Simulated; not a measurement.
# H14C32 in a box: levels of theory

The task, for H14C32 in a box: compare levels of theory; the runs are relaxing the atoms and single point.

Program: an electronic-structure code. Level of theory: DFT PBE+D3(BJ), scalar-relativistic, plane waves, PAW, and further levels as typed in the inputs. These are calculated values, not measurements.

## (1) The starting structure

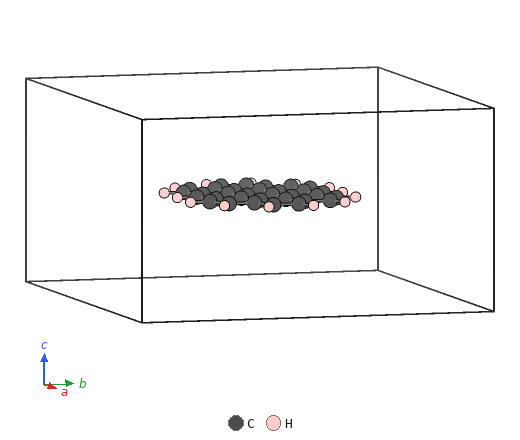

Start, viewed slightly off an axis; carbon dark grey, hydrogen pink.

Structure file:

```cif
data_structure
_symmetry_space_group_name_H-M 'Pmmm'
_symmetry_Int_Tables_number 47
_cell_length_a 11.0000
_cell_length_b 19.7808
_cell_length_c 21.7278
_cell_angle_alpha 90.000
_cell_angle_beta 90.000
_cell_angle_gamma 90.000
_cell_volume 4727.74
loop_
_atom_site_label
_atom_site_type_symbol
_atom_site_symmetry_multiplicity
_atom_site_Wyckoff_symbol
_atom_site_fract_x
_atom_site_fract_y
_atom_site_fract_z
_atom_site_occupancy
C1 C 2 o 0.50000 0.96411 0.00000 1
C2 C 4 v 0.50000 0.92821 0.05662 1
C3 C 4 v 0.50000 0.96411 0.11322 1
C4 C 4 v 0.50000 0.85641 0.94341 1
C5 C 2 o 0.50000 0.82051 0.00000 1
C6 C 4 v 0.50000 0.82051 0.11323 1
C7 C 4 v 0.50000 0.85641 0.16983 1
C8 C 4 v 0.50000 0.92819 0.16983 1
C9 C 4 v 0.50000 0.96411 0.22644 1
H1 H 2 o 0.50000 0.76541 0.00000 1
H2 H 4 v 0.50000 0.76541 0.11324 1
H3 H 4 v 0.50000 0.82885 0.21327 1
H4 H 4 v 0.50000 0.93657 0.26989 1
```

## (2) Relaxing the atoms: H14C32 in a box, no spin

The input, input.yaml:

```yaml
crystal:
  lattice:
    - [21.7278218945, 0.0, 0.0]
    - [0.0, 19.7808449866, 0.0]
    - [0.0, 0.0, 11.0]
  atoms:
    - { symbol: C, position: [0.4999887735, 0.5358933099, 0.5] }
    - { symbol: C, position: [0.4433905522, 0.5717866199, 0.5] }
    - { symbol: C, position: [0.3867923308, 0.5358933099, 0.5] }
    - { symbol: C, position: [0.3867923308, 0.4641066901, 0.5] }
    - { symbol: C, position: [0.4433905522, 0.4282133801, 0.5] }
    - { symbol: C, position: [0.4999887735, 0.4641066901, 0.5] }
    - { symbol: C, position: [0.6132076692, 0.5358933099, 0.5] }
    - { symbol: C, position: [0.5566094478, 0.5717866199, 0.5] }
    - { symbol: C, position: [0.5566094478, 0.4282133801, 0.5] }
    - { symbol: C, position: [0.6132076692, 0.4641066901, 0.5] }
    - { symbol: C, position: [0.5565982214, 0.6435945985, 0.5] }
    - { symbol: C, position: [0.5, 0.6794879084, 0.5] }
    - { symbol: C, position: [0.4434017786, 0.6435945985, 0.5] }
    - { symbol: C, position: [0.3867811043, 0.6794879084, 0.5] }
    - { symbol: C, position: [0.330182883, 0.6435945985, 0.5] }
    - { symbol: C, position: [0.330182883, 0.5718079786, 0.5] }
    - { symbol: C, position: [0.2735734351, 0.5358933099, 0.5] }
    - { symbol: C, position: [0.2735734351, 0.4641066901, 0.5] }
    - { symbol: C, position: [0.3301716565, 0.4282133801, 0.5] }
    - { symbol: C, position: [0.330182883, 0.3564054015, 0.5] }
    - { symbol: C, position: [0.3867811043, 0.3205120916, 0.5] }
    - { symbol: C, position: [0.4433793257, 0.3564054015, 0.5] }
    - { symbol: C, position: [0.5, 0.3205120916, 0.5] }
    - { symbol: C, position: [0.5565982214, 0.3564054015, 0.5] }
    - { symbol: C, position: [0.669817117, 0.6435945985, 0.5] }
    - { symbol: C, position: [0.6132188957, 0.6794879084, 0.5] }
    - { symbol: C, position: [0.669817117, 0.5718079786, 0.5] }
    - { symbol: C, position: [0.7264265649, 0.5358933099, 0.5] }
    - { symbol: C, position: [0.6698283435, 0.4282133801, 0.5] }
    - { symbol: C, position: [0.7264265649, 0.4641066901, 0.5] }
    - { symbol: C, position: [0.6132188957, 0.3205120916, 0.5] }
    - { symbol: C, position: [0.669817117, 0.3564054015, 0.5] }
    - { symbol: H, position: [0.5, 0.7345917223, 0.5] }
    - { symbol: H, position: [0.3867638693, 0.734591719, 0.5] }
    - { symbol: H, position: [0.2867377694, 0.6711465054, 0.5] }
    - { symbol: H, position: [0.2301197066, 0.5634288202, 0.5] }
    - { symbol: H, position: [0.2301283216, 0.4365547831, 0.5] }
    - { symbol: H, position: [0.2867463895, 0.3288371012, 0.5] }
    - { symbol: H, position: [0.3867811043, 0.2654082777, 0.5] }
    - { symbol: H, position: [0.500017235, 0.265408281, 0.5] }
    - { symbol: H, position: [0.7132622306, 0.6711465054, 0.5] }
    - { symbol: H, position: [0.6132361307, 0.734591719, 0.5] }
    - { symbol: H, position: [0.7698802934, 0.5634288202, 0.5] }
    - { symbol: H, position: [0.7698716784, 0.4365547831, 0.5] }
    - { symbol: H, position: [0.6132361307, 0.265408281, 0.5] }
    - { symbol: H, position: [0.7132536105, 0.3288371012, 0.5] }
scf:
  occupations: { method: fixed }
output:
  forces: true
  write_density: true
  write_potential: true
  elf: true
  volumetric_format: npy
hamiltonian:
  xc: pbe
  dispersion: d3bj
kpoints:
  mp_grid: { grid: [1, 1, 1] }
relax:
  f_tol: 0.005
  max_steps: 80
```

The run is started by

```sh
> dft run input.yaml --threads 8 --pin off --max-ram 15360MiB --backend cpu --events-out ev --progress --plain --runs-dir out
```

Output:

```text
Warning: at least one further symmetry operation maps every atom of the structure, as the run holds it, onto an atom to within 3.49e-5 (fractional), and is not used: no operation is sought that the atoms, as the run holds them, miss by more than 2.00e-5, twice crystal.symmetry.tolerance (1.0e-5). The run uses 2 unitary operations. The run imposes no operation that its atoms and lattice do not hold. Figures that only the operations left out would make equal are not made equal, and some can differ by far more than the structure misses those operations by: interpolated phonon frequencies and what the tetrahedron methods give by atom among them (crystal.symmetry.tolerance lists what is known). If the more symmetric structure is meant (of a frozen-density pass: in the run whose state it reads), write the positions to more decimals or symmetrise them. If the atoms are displaced on purpose, the operation is rightly left out
Warning: RAYON_NUM_THREADS=8 ignored (pool sized by the plan → 8); use --threads N
Engine: dft, x86_64-unknown-linux-gnu
Pseudopotentials: kind: paw
Pseudopotential: C, paw, valence charge 4, recommended cutoff 420 eV (normal), C.paw
Pseudopotential: H, paw, valence charge 1, recommended cutoff 420 eV (normal), H.paw
Functional definition: PBE
  parameter kappa = 0.804
  parameter beta = 0.06672455060314922
  exchange = pbe_x(kappa = kappa, mu = beta*pi^2/3)
  correlation = pbe_c(beta = beta)
Crystal: 46 atoms, lattice volume = 4727.741 Å³
Basis set: ecut = 420 eV, 92491 PW (Γ), exchange–correlation on 300×270×150 points (8 copies of the dense FFT grid, shifted against one another)
Bands: 117, of which v1, the nominal top of the filled ones, is band 71 counted from 1 (70 counted from 0)
Symmetry: 2 space group operations
Space group: Pm (ITA 6), of the structure as read, at distance tolerance 1.7e-4 Å
k-points: 1
Non-local potential: C, projectors of the file, l = 0: 2, l = 1: 2, l = 2: 1
Non-local potential: H, projectors of the file, l = 0: 2, l = 1: 1
PAW form: soft (Blöchl's): semilocal exchange-correlation on the pseudo side does not see the compensation charge
PAW one-centre angular grid: C, 110 points (default); XC on 64 Gauss nodes
PAW one-centre angular grid: H, 110 points (default); XC on 64 Gauss nodes
Initial density: superposition of atomic densities (neutral atoms: chi_scale 0, normalization atom), corrected by the library's trained network
Initial wavefunctions: pseudopotential atomic-orbital guess
Functional: x = pbe(κ = 0.804, μ = 0.2195149727645171), c = pbe(β = 0.06672455060314922)
SCF iter   1: F=—  HF=-8254.346978 eV  |F-HF|=—  |Δ(HF+E_count)|=         —  Δρ=1.35e-3  dr2=2.67e-1  ethr=1.77e-3  ⟨swp⟩=4.0  Hψ=389  notcnv=0  defer=44
preconditioner: auto → Resta (q_TF=auto, 1.521 Å⁻¹)  ε∞=1.2  [insulator: Δε(μ)=1.751 eV  Ē_g=14.164 eV  n_scr=290 (ndim 8)  ℏωp=6.3 eV  f_vac=0.859  ε∞_Penn≈1.2  vacuum switching on, ρ_ref=1.5e-2 e/Å³]
SCF iter   2: F=—  HF=-8254.321769 eV  |F-HF|=—  |Δ(HF+E_count)|=   2.52e-2  Δρ=1.12e-3  dr2=1.36e-1  ethr=1.88e-4  ⟨swp⟩=2.0  Hψ=169  notcnv=0  defer=44
SCF iter   3: F=—  HF=-8254.298402 eV  |F-HF|=—  |Δ(HF+E_count)|=   2.34e-2  Δρ=4.72e-4  dr2=1.11e-2  ethr=9.55e-5  ⟨swp⟩=2.0  Hψ=132  notcnv=0  defer=44
SCF iter   4: F=—  HF=-8254.303820 eV  |F-HF|=—  |Δ(HF+E_count)|=   5.42e-3  Δρ=1.72e-4  dr2=1.42e-3  ethr=7.80e-6  ⟨swp⟩=2.0  Hψ=135  notcnv=0  defer=44
SCF iter   5: F=—  HF=-8254.306071 eV  |F-HF|=—  |Δ(HF+E_count)|=   2.25e-3  Δρ=5.45e-5  dr2=1.90e-4  ethr=9.99e-7  ⟨swp⟩=2.0  Hψ=139  notcnv=0  defer=44
SCF iter   6: F=—  HF=-8254.305815 eV  |F-HF|=—  |Δ(HF+E_count)|=   2.57e-4  Δρ=2.13e-5  dr2=2.81e-5  ethr=1.34e-7  ⟨swp⟩=2.0  Hψ=159  notcnv=0  defer=42
SCF iter   7: F=—  HF=-8254.305854 eV  |F-HF|=—  |Δ(HF+E_count)|=   3.95e-5  Δρ=1.02e-5  dr2=7.49e-6  ethr=1.98e-8  ⟨swp⟩=2.0  Hψ=132  notcnv=0  defer=42
SCF iter   8: F=-8254.305864 eV  HF=-8254.305862 eV  |F-HF|=1.52e-6  |Δ(HF+E_count)|=   8.36e-6  Δρ=3.78e-6  dr2=5.51e-7  ethr=4.40e-10  ⟨swp⟩=9.0  Hψ=760  notcnv=0
SCF 1 converged in 8 iterations: F = -8254.305864 eV  dr2 = 5.51e-7
relax step   1: F+E_penalty+E_count = -8254.30586395 eV  Δ(F+E_penalty+E_count) = +0.000e0 eV  max|allowed force component| = 2.098e0 eV/Å  Δτ_max = 0.0000 Å  (8 SCF iters, dr2 threshold 6.25e-7 eV, accepted)
[... 10 lines left out ...]
relax step   2: F+E_penalty+E_count = -8254.64032044 eV  Δ(F+E_penalty+E_count) = -3.345e-1 eV  max|allowed force component| = 9.253e-1 eV/Å  Δτ_max = 0.0201 Å  (5 SCF iters, dr2 threshold 1.00e-4 eV, accepted)
[... 7 lines left out ...]
relax step   3: F+E_penalty+E_count = -8254.70640888 eV  Δ(F+E_penalty+E_count) = -6.609e-2 eV  max|allowed force component| = 5.680e-2 eV/Å  Δτ_max = 0.0118 Å  (5 SCF iters, dr2 threshold 5.35e-5 eV, accepted)
[... 8 lines left out ...]
relax step   4: F+E_penalty+E_count = -8254.70721425 eV  Δ(F+E_penalty+E_count) = -8.054e-4 eV  max|allowed force component| = 1.540e-2 eV/Å  Δτ_max = 0.0035 Å  (6 SCF iters, dr2 threshold 2.02e-7 eV, accepted)
[... 8 lines left out ...]
relax step   5: F+E_penalty+E_count = -8254.70735222 eV  Δ(F+E_penalty+E_count) = -1.380e-4 eV  max|allowed force component| = 8.948e-3 eV/Å  Δτ_max = 0.0023 Å  (6 SCF iters, accepted)
[... 6 lines left out ...]
relax step   6: F+E_penalty+E_count = -8254.70736233 eV  Δ(F+E_penalty+E_count) = -1.011e-5 eV  max|allowed force component| = 1.195e-3 eV/Å  Δτ_max = 0.0006 Å  (4 SCF iters, accepted)
NSCF: frozen V_eff on 1 k-points
the band table was solved once a step of the walk had ended and its energy, with any forces and stress, was formed, with the checks that follow a solve (1085 applications of the Hamiltonian). They found nothing against the state; the energy, forces and stress were not computed again (output.eigenvalues in the input reference)
WARN: The output density's exchange-correlation potential varies sharply where the density is thin. Do not read a vacuum level from v_tot or v_xc, or from such a field of the output density. On a cell that repeats whose density bears no net charge and no dipole along the vacuum's axis use v_es (v_loc + v_h of the components); under efield.dipole_correction with no amplitude use v_es + v_field, which holds any external_charges[].barrier, or the levels of the report's work_function block, which leave it out; under a non-zero efield.amplitude the vacuum is tilted and has no level; on a cell that repeats and bears such a dipole with no correction it is tilted too, and efield.dipole_correction with no amplitude gives each side of its ramp a level where efield: is served; in a cell that repeats whose density bears a net charge (total_charge, or a fill off its count) it is curved and has none; of a slab under crystal.periodic whose density bears no net charge use v_es, which has a level on each side, short of where the two are joined; of another it falls or rises all the way out and has none; of a slab beside external_charges read slab_vacuum_level instead, which it has where they leave it neutral. The grid or the basis barely resolves most such structure, and the values can differ between equally converged runs; as a rule a tighter scf.convergence.dr2_threshold does not remove it. Where the density itself ripples (under the LDA too) a higher basis.ecutwfc lessens it. The files hold the spikes' plane waves up to the density's cutoff. Files: v_tot_of_output_density and the like, and their columns of v_z.tsv (output.write_potential); v_xc_of_output_density and the like, and their columns of v_comp_z.tsv (output.write_potential_components). Measured: with its Gaussian average of σ = 0.25 Å subtracted twice, the exchange-correlation potential is over 0.1 eV at 320 of the grid points where the equally averaged density (valence and model cores) is under 1e-3 e/Å³, and 0.327 eV at the most among them, at an averaged density of 1.9e-6 e/Å³. The input density's (outcome.potential() and, of a run that writes arrays, v_tot and v_xc) is over 0.1 eV, so measured, at 266 points of its own thin density, 0.353 eV at the most. See output.write_potential in the manual, Limitations
SCF converged after 4 iterations
Free energy (F): -8254.707362 eV
Harris-Foulkes:  -8254.707362 eV  (|F-HF|=2.34e-9)
Internal energy: -8254.707362 eV  (E = F + TS)
E sigma→0 (E₀):  -8254.707362 eV
Fermi energy:    -4.087357 eV
--- Per-component energies (eV) ---
  E_band       = -1679.219504
  E_kinetic    = 3088.694260
  E_local      = -41997.828065  (includes V_loc(G=0)·N_el)
  E_nonlocal   = 899.411402
  E_hartree    = 19306.676620
  E_xc         = -1656.283413
  E_vxc        = -2055.558967  (∫ρ·V_xc dr)
  E_paw        = -3186.781431  (= ΣΔE_a)
  E_vpaw       = -227.269759  (= ΣTr[D̂ρ^β])
  E_aug_tail   = -0.018993  (compensation charges beyond the density's cutoff)
  E_ewald      = 15293.722373
  E_disp       = -2.300114  (pairwise vdW)
  E_smearing   = -0.000000  (= −TS)
  E_closure    = -0.000000  (closes the sum)
  Σ components = -8254.707362   (vs F -8254.707362, Δ=0.00e0)
--- Forces (eV/Å), atoms counted from 1 ---
  atom   1  C     -0.00001940    -0.00101443     0.00000000
  atom   2  C      0.00083909     0.00067988     0.00000000
  atom   3  C     -0.00037275    -0.00060660     0.00000000
  atom   4  C     -0.00036293     0.00057974     0.00000000
  atom   5  C      0.00084285    -0.00069629     0.00000000
  atom   6  C     -0.00001363     0.00100506     0.00000000
  atom   7  C      0.00036158    -0.00059490     0.00000000
  atom   8  C     -0.00081882     0.00069088     0.00000000
  atom   9  C     -0.00081976    -0.00070261     0.00000000
  atom  10  C      0.00036360     0.00057361     0.00000000
  atom  11  C     -0.00042360    -0.00052592     0.00000000
  atom  12  C      0.00000738    -0.00018768     0.00000000
  atom  13  C      0.00041391    -0.00052159     0.00000000
  atom  14  C     -0.00056726     0.00028571     0.00000000
  atom  15  C      0.00045312     0.00067994     0.00000000
  atom  16  C      0.00118468     0.00033157     0.00000000
  atom  17  C     -0.00077848    -0.00076369     0.00000000
  atom  18  C     -0.00077432     0.00076420     0.00000000
  atom  19  C      0.00119521    -0.00032768     0.00000000
  atom  20  C      0.00048656    -0.00067842     0.00000000
  atom  21  C     -0.00054299    -0.00027570     0.00000000
  atom  22  C      0.00041908     0.00049652     0.00000000
  atom  23  C      0.00001223     0.00021012     0.00000000
  atom  24  C     -0.00047107     0.00050600     0.00000000
  atom  25  C     -0.00044658     0.00067407     0.00000000
  atom  26  C      0.00055663     0.00029657     0.00000000
  atom  27  C     -0.00117573     0.00032747     0.00000000
  atom  28  C      0.00077728    -0.00076661     0.00000000
  atom  29  C     -0.00117236    -0.00030957     0.00000000
  atom  30  C      0.00076958     0.00076267     0.00000000
  atom  31  C      0.00054436    -0.00029510     0.00000000
  atom  32  C     -0.00047303    -0.00067247     0.00000000
  atom  33  H      0.00000088    -0.00040741     0.00000000
  atom  34  H     -0.00000680    -0.00028807     0.00000000
  atom  35  H      0.00025151    -0.00011317     0.00000000
  atom  36  H      0.00007523    -0.00012482     0.00000000
  atom  37  H      0.00007813     0.00012923     0.00000000
  atom  38  H      0.00024711     0.00011240     0.00000000
  atom  39  H     -0.00000600     0.00030989     0.00000000
  atom  40  H     -0.00000054     0.00043048     0.00000000
  atom  41  H     -0.00024786    -0.00011198     0.00000000
  atom  42  H      0.00000707    -0.00028605     0.00000000
  atom  43  H     -0.00007576    -0.00012431     0.00000000
  atom  44  H     -0.00007765     0.00012633     0.00000000
  atom  45  H      0.00000171     0.00030569     0.00000000
  atom  46  H     -0.00024092     0.00011352     0.00000000
  max |Σ_I F_I| component: 3.55e-6 eV/Å
--- Band table (eV) ---
  k-point 0: bands = ["-22.0488", "-21.4323", "-21.1462", "-20.5180", "-20.4045", "-19.7520", "-19.4290", "-19.2908", "-18.8667", "-18.2365", "-18.0527", "-18.0028", "-17.5799", "-17.2844", "-16.9779", "-16.6251", "-15.2320", "-15.1882", "-15.1855", "-15.0251", "-14.9670", "-14.5772", "-13.5680", "-13.4418", "-13.2875", "-12.8201", "-12.5309", "-12.4816", "-12.4390", "-11.5824", "-11.3690", "-11.1048", "-11.0841", "-11.0783", "-10.8313", "-10.4193", "-10.0927", "-10.0791", "-9.9133", "-9.8156", "-9.8008", "-9.6373", "-9.4788", "-9.4592", "-9.3765", "-9.2316", "-9.0771", "-9.0089", "-8.7994", "-8.7582", "-8.4802", "-8.3562", "-8.2349", "-8.1560", "-8.1163", "-7.8837", "-7.7176", "-7.5992", "-7.4383", "-7.1441", "-7.0405", "-6.8071", "-6.7341", "-6.6274", "-5.9843", "-5.8731", "-5.7630", "-5.4103", "-5.1084", "-4.6587", "-4.0874", "-2.1581", "-1.5744", "-1.2121", "-1.0196", "-0.5924", "-0.5241", "-0.3788", "0.0433", "0.2609", "0.3039", "0.4123", "0.4307", "0.5528", "0.5754", "0.7998", "0.8217", "0.8248", "0.9183", "1.1284", "1.1512", "1.2036", "1.2557", "1.3448", "1.4466", "1.4602", "1.4960", "1.5091", "1.5307", "1.5472", "1.6355", "1.7310", "1.7704", "1.7888", "1.7911", "1.7919", "1.8449", "1.8860", "1.9479", "2.0202", "2.0910", "2.1073", "2.1272", "2.1354", "2.1950", "2.2148", "2.2765"]
--- Relaxed structure (6 steps of the walk, 6 accepted, 0 SCFs on fresh bases) ---
  F+E_penalty+E_count = -8254.70736233 eV   max|allowed force component| = 1.195e-3 eV/Å
  atoms:
    - { symbol: C, position: [0.49999970749238265, 0.5361810083911555, 0.5] }
    - { symbol: C, position: [0.44344824424324075, 0.5720292631995746, 0.5] }
    - { symbol: C, position: [0.3866897081526042, 0.5360414592044762, 0.5] }
    - { symbol: C, position: [0.3866898397805648, 0.4639569927291886, 0.5] }
    - { symbol: C, position: [0.44344853616418023, 0.42796946572880423, 0.5] }
    - { symbol: C, position: [0.4999998600449076, 0.4638179998860119, 0.5] }
    - { symbol: C, position: [0.6133096835939172, 0.5360420437824502, 0.5] }
    - { symbol: C, position: [0.5565509807606369, 0.5720295547548981, 0.5] }
    - { symbol: C, position: [0.5565513157978763, 0.427969758350322, 0.5] }
    - { symbol: C, position: [0.613309852223648, 0.4639575886681525, 0.5] }
    - { symbol: C, position: [0.5563845376122658, 0.6444650221969076, 0.5] }
    - { symbol: C, position: [0.4999993740065548, 0.67891366791533, 0.5] }
    - { symbol: C, position: [0.44361437336296305, 0.6444647214773885, 0.5] }
    - { symbol: C, position: [0.3857305823722065, 0.678969883093531, 0.5] }
    - { symbol: C, position: [0.331296832564307, 0.6441945405689633, 0.5] }
    - { symbol: C, position: [0.3298737525627128, 0.5719665919325083, 0.5] }
    - { symbol: C, position: [0.2742000721789912, 0.534912589510935, 0.5] }
    - { symbol: C, position: [0.27420020159083974, 0.4650852407887877, 0.5] }
    - { symbol: C, position: [0.32987403577608804, 0.42803153103752967, 0.5] }
    - { symbol: C, position: [0.33129740545171776, 0.3558035774643452, 0.5] }
    - { symbol: C, position: [0.38573130552602486, 0.32102849929202426, 0.5] }
    - { symbol: C, position: [0.4436149910746608, 0.3555339845242765, 0.5] }
    - { symbol: C, position: [0.5000001795961869, 0.3210853118003733, 0.5] }
    - { symbol: C, position: [0.5563852460530748, 0.3555342701815544, 0.5] }
    - { symbol: C, position: [0.668702070634588, 0.6441954276407832, 0.5] }
    - { symbol: C, position: [0.6142681783810438, 0.6789704759455994, 0.5] }
    - { symbol: C, position: [0.6701254624873113, 0.571967490595961, 0.5] }
    - { symbol: C, position: [0.7257993078609788, 0.5349137837079309, 0.5] }
    - { symbol: C, position: [0.670125797502017, 0.42803241208037185, 0.5] }
    - { symbol: C, position: [0.7257994773447344, 0.46508643405971517, 0.5] }
    - { symbol: C, position: [0.6142690469833734, 0.3210291090358245, 0.5] }
    - { symbol: C, position: [0.6687027757443372, 0.3558044686018943, 0.5] }
    - { symbol: H, position: [0.49999924521843286, 0.7341227856083365, 0.5] }
    - { symbol: H, position: [0.3858543241476861, 0.7341302424529293, 0.5] }
    - { symbol: H, position: [0.2876213170644422, 0.6714331779547884, 0.5] }
    - { symbol: H, position: [0.23074907753680032, 0.5625723671600575, 0.5] }
    - { symbol: H, position: [0.2307493219093487, 0.4374252344543335, 0.5] }
    - { symbol: H, position: [0.28762201268035326, 0.3285647130844379, 0.5] }
    - { symbol: H, position: [0.38585527704080974, 0.2658681243003248, 0.5] }
    - { symbol: H, position: [0.5000002965895248, 0.2658761765051188, 0.5] }
    - { symbol: H, position: [0.7123774636585253, 0.6714342945904231, 0.5] }
    - { symbol: H, position: [0.6141441943525079, 0.7341308333911615, 0.5] }
    - { symbol: H, position: [0.7692501871620968, 0.5625737813246353, 0.5] }
    - { symbol: H, position: [0.7692504865493884, 0.43742667551938313, 0.5] }
    - { symbol: H, position: [0.6141453485829808, 0.26586873739608496, 0.5] }
    - { symbol: H, position: [0.7123782766861652, 0.32856582531041784, 0.5] }
```

Run time: 50 s. Hardware: 8 threads of Intel Xeon Platinum 8259CL at 2.50GHz (Skylake/Cascade Lake), shared host; peak memory 2.6 GiB.

The steps of the relaxation:

```csv
step,energy from step 1 (eV/cell),largest force component (eV/Å)
1,0.0000,2.0981
2,-0.3345,0.9253
3,-0.4005,0.0568
4,-0.4014,0.0154
5,-0.4015,0.0089
6,-0.4015,0.0012
```

Step 1 is the start.

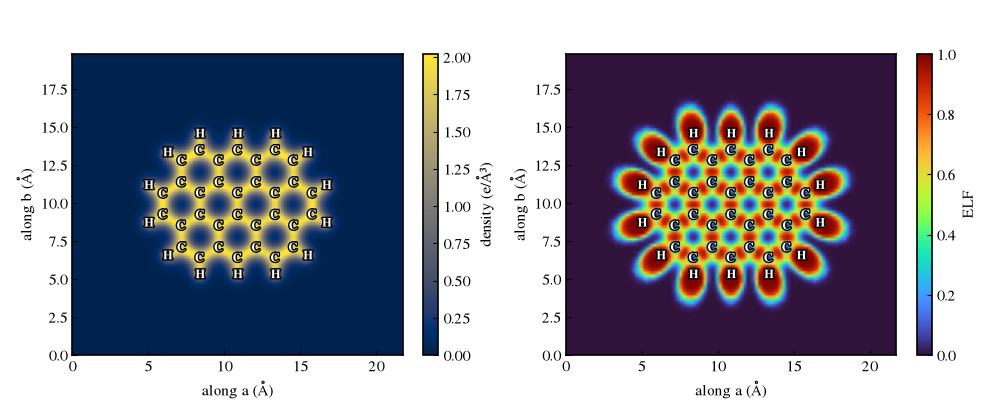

Density (left) and ELF (right) in a lattice plane of the grid's cell (edges 21.73 and 19.78 Å, at 0.500 of the third edge), which holds C and H. Only atoms in the plane are labelled. Both are smooth fields of the valence electrons: close to the nuclei they are not physical.

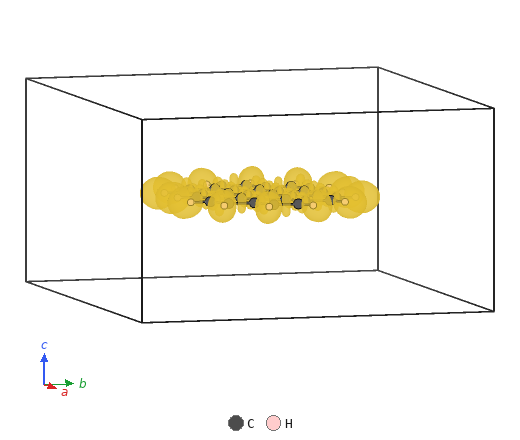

Surface of ELF = 0.85, drawn in one cell.

The highest ELF values outside the cores: 1.00 at H; 0.94 on the C–C line, 0.7 Å from C.

(Continued in part 2 of 2.)
